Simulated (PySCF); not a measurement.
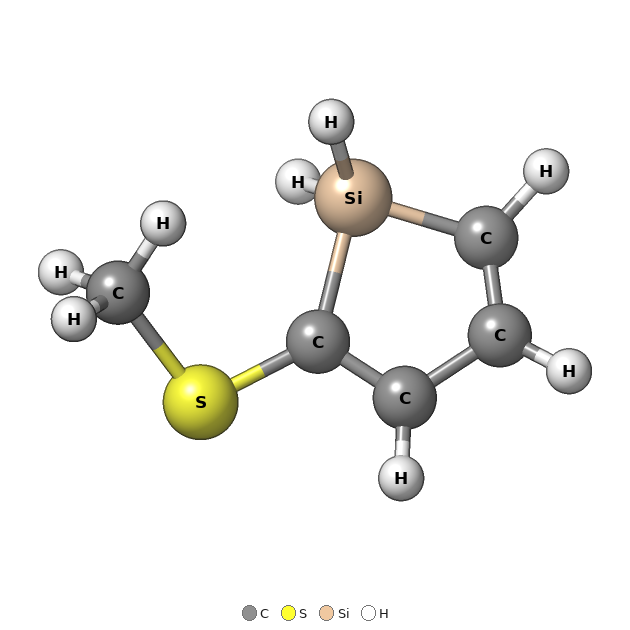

Geometry: a frame of a GFN2-xTB molecular-dynamics simulation, not a minimum. Level of theory: PBE0/pcSseg-1, gas phase (PySCF 2.14.0).

What is the HOMO energy (Kohn–Sham orbital)?

−5.74 eV.

Give the dipole moment at this level.

1.81 D.

What is the HOMO–LUMO gap?

4.20 eV.

Timing: the PBE0/pcSseg-1 NMR shielding run behind this (15 atoms in its input) took 62 s on one thread (processor not recorded).
